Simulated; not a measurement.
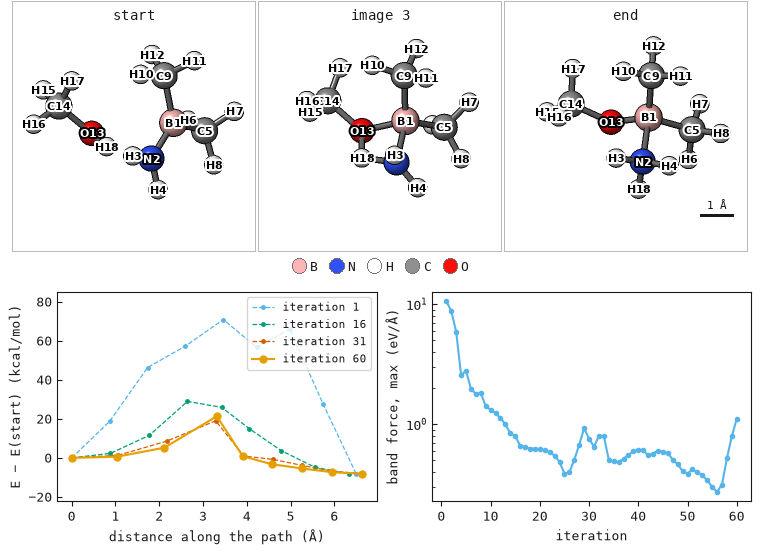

NEB run on C₃H₁₂BNO. Images are numbered from 0 (start) to 8 (end). The plot follows the band through its iterations. Style: ball-and-stick. Shown at a tilt.

The calculation used an electronic-structure code, RKS B3LYP-D4/6-31G*. Set-up: 7 movable images; climbing image from the first iteration; force threshold 0.05 eV/Å; iteration limit 60; optimiser FIRE; starting path through a guess of the saddle point.

Judge this run.

Answer. The result isn't final. The band hadn't converged when the run stopped after 60 iterations. The largest component of the band force went from 11 to 1.1 eV/Å. The barrier read from it is provisional: over the last two iterations the highest image moved from 19.4 kcal/mol to 21.3 kcal/mol. The first iteration put the highest image at 70.9 kcal/mol. The highest point, image 3, lies 21.3 kcal/mol above the start and 29.5 kcal/mol above the end; the end is at −8.1 kcal/mol relative to the start.

Cost: the B3LYP-D4/6-31G* path search behind this (18 atoms in its input) lasted 24 min of wall time on 4 threads of Intel Xeon Platinum 8259CL (Skylake/Cascade Lake), with a peak memory of 0.36 GiB. The host was shared, and the program was a development build.
